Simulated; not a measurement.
# The band structure of 1T-VCl₂ under honeycomb BAs by spin

1T-VCl₂ under honeycomb BAs, with a = 3.399 Å in the plane. Computed with LDA+U (a plane-wave cutoff of 420 eV and 18 × 18 × 1 k-points). The cell of 5 atoms carries a moment of 3.00 μB. Zero is the Fermi level, the same for both spins.

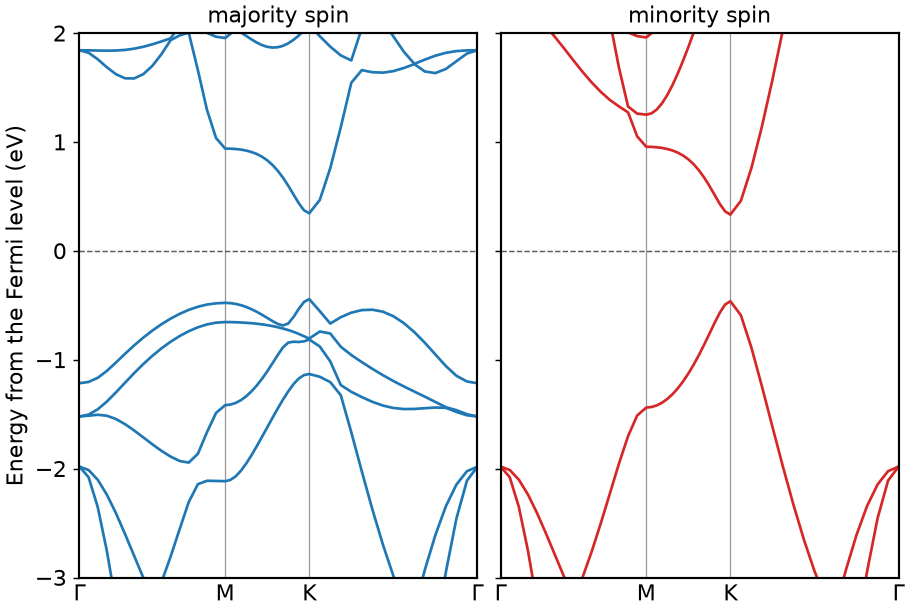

The majority spin has a gap of 0.79 eV at the Fermi level on these lines, from −0.44 to 0.35 eV. The minority spin has a gap of 0.80 eV at the Fermi level on these lines, from −0.46 to 0.33 eV. The bands are those of this one magnetic state; whether another order of the moments lies lower isn't tested here. The run leaves out spin–orbit coupling, which splits some of these bands by up to a few tenths of an eV.

Cost of the run (SCF, bands and DOS, LDA+U, spin-polarised, VBAsCl2, 5 atoms, k-mesh 18×18×1, cutoff 420 eV): 50 s of wall time on 4 threads of Arm Neoverse V1, shared host.
